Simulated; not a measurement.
# Layer-resolved density of states of Br/Pt(100)

The density of states of Br/Pt(100), projected onto the atoms of each layer (PBE, 6 × 6 k-points in the plane). Symbols along the top name the layers, the dashed line is the Fermi level. The brightest or darkest 1 % of values share one colour.

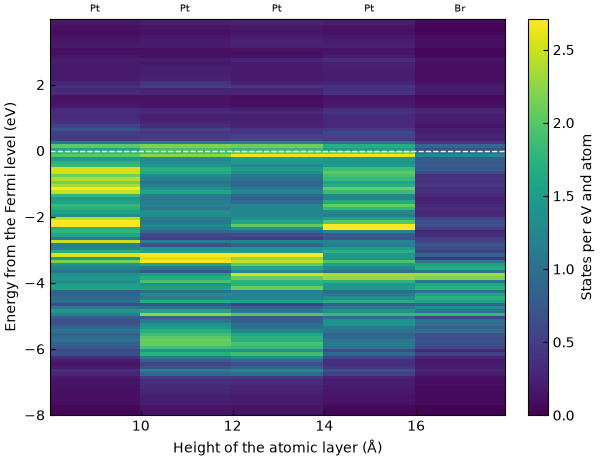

The filled Br states in this window gather around −4.1 eV: 42 % of them lie within 0.75 eV of it. Within 1 eV of the Fermi level the Pt layer at 9.0 Å has the most states, 1.43 per eV and atom, and the Br layer at 17.0 Å the fewest, 0.53. There is one Br atom to 15.4 Å² of surface. Br sits on the upper face alone, in hollows; whether it would rather sit elsewhere isn't told here. The lower face is bare. Spin–orbit coupling is left out.

Values given without a source come from calculations.

Cost of the run (relaxation of atoms and DOS, PBE, Pt8Br, 18 atoms, k-mesh 6×6×1, cutoff 420 eV): 6.6 min of wall time on 4 threads of Arm Neoverse N1, shared host.
